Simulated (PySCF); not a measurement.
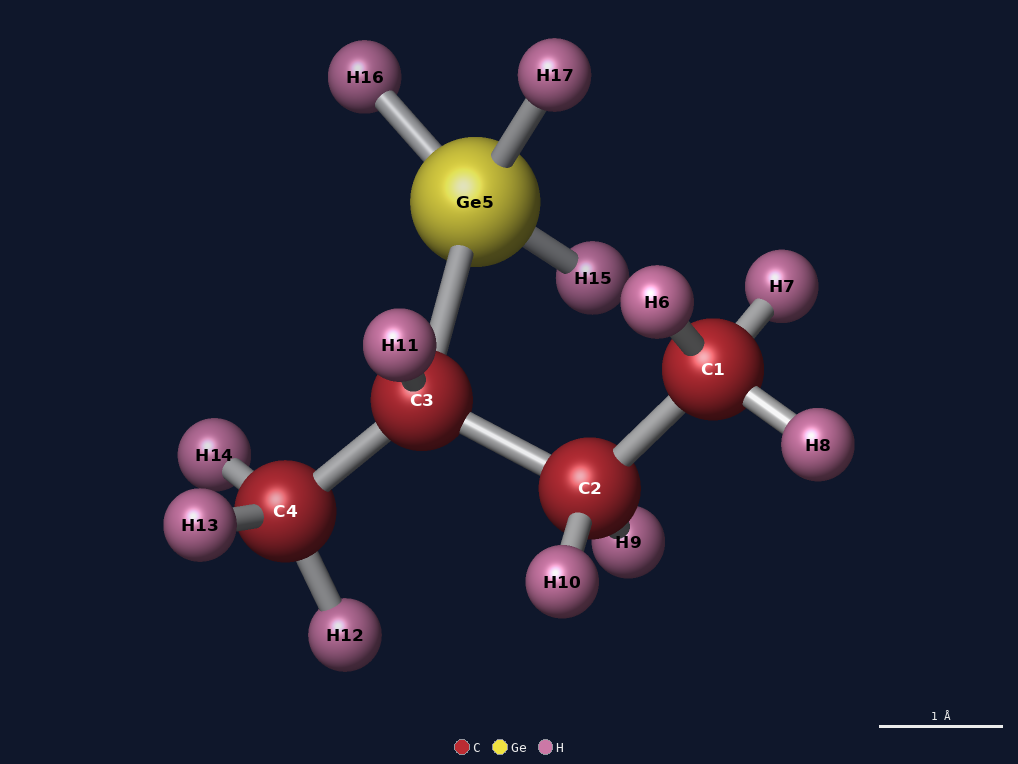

Geometry: a frame of a GFN2-xTB molecular-dynamics simulation, not a minimum.

Question: What is the geometry at C4?

Answer: C4 has 4 neighbours (C3 at 1.54, H12 at 1.17, H13 at 1.12, H14 at 1.11 Å); the arrangement is tetrahedral.

Question: What is the geometry at C2?

Answer: C2 has 4 neighbours (C1 at 1.54, C3 at 1.57, H9 at 1.10, H10 at 1.14 Å); the arrangement is tetrahedral.

Question: Describe the coordination of atom 3.

Answer: C3 has 4 neighbours (C2 at 1.57, C4 at 1.54, Ge5 at 2.04, H11 at 1.14 Å); the arrangement is tetrahedral.

Question: How are the neighbours of atom 1 arranged?

Answer: C1 has 4 neighbours (C2 at 1.54, H6 at 1.14, H7 at 1.08, H8 at 1.13 Å); the arrangement is tetrahedral.

Question: What is the dihedral angle C1–C2–C3–C4?

Answer: 176° in size, that is anti.

The PBE0/pcSseg-1 NMR shielding run behind this (17 atoms in its input) needed 57 s on one thread (processor not recorded).
